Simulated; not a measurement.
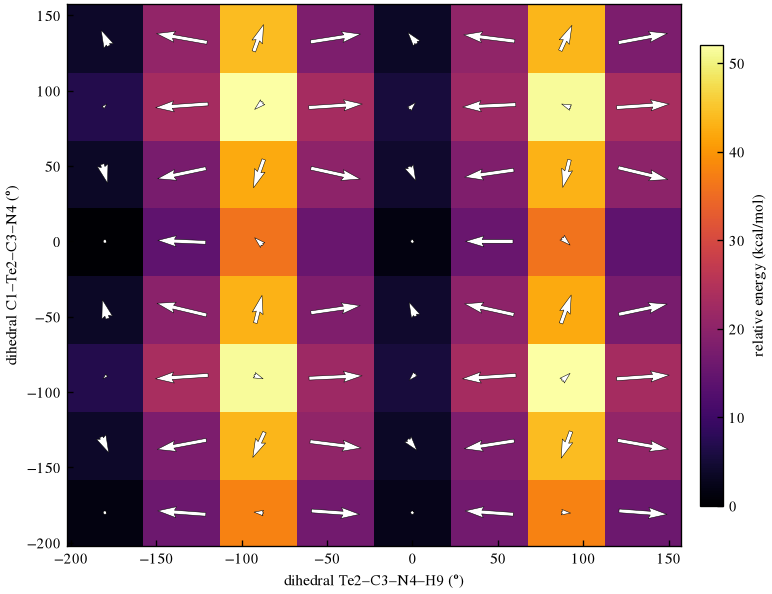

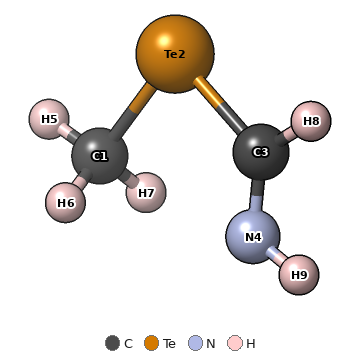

Energy landscape of C2H5NTe, SMILES C[Te]C=N. 
- The first coordinate is: dihedral Te2–C3–N4–H9; the second: dihedral C1–Te2–C3–N4.
- Nothing is relaxed (all other coordinates rigid).
- The scan uses an 8 × 8 grid; 62 points were computed and 2 follow by symmetry.
- Points are written as (first, second).
- All energies are given in kcal/mol relative to the lowest grid point.
- Energies and slopes of some neighbouring points disagree (a jump in structure or state, or too coarse a mesh). The dihedral twists a double bond; near 90° a spin-restricted reference is unreliable.
- Method: RKS B3LYP-D4/def2-TZVP.

In the figure: one coloured cell a grid point, arrows along the force (downhill), their lengths compressed. The second picture is the structure at the lowest point.

Q: Describe this landscape.

A: The lowest grid point is at (−180°, 0°). Some other grid points that lie below all their computed neighbours, which need not make them true minima: (0°, 0°) (1.5 kcal/mol higher); (−180°, −180°) (1.6 kcal/mol higher); (0°, −180°) (2.3 kcal/mol higher). The highest grid point, (−90°, 90°), lies 52.1 kcal/mol above the lowest.

The values on the grid:

```csv
"dihedral C1–Te2–C3–N4 ↓, dihedral Te2–C3–N4–H9 →",−180,−135,−90,−45,0,45,90,135
135,3.8,20.6,44.0,18.0,3.5,20.4,43.5,17.8
90,6.7,23.2,52.1,23.2,5.5,22.1,51.4,23.5
45,3.5,17.5,42.2,20.1,4.2,18.3,43.1,19.7
0,0.0,14.1,35.8,15.3,1.5,15.3,35.8,14.1
−45,3.5,19.7,43.1,18.3,4.2,20.1,42.2,17.5
−90,6.7,23.5,51.4,22.1,5.5,23.2,52.1,23.2
−135,3.8,17.8,43.5,20.4,3.5,18.0,44.0,20.6
−180,1.6,15.7,37.7,16.5,2.3,16.5,37.7,15.7
```

The whole map (62 points run) took 11 min on 1 thread of Arm Neoverse V2 (shared host).
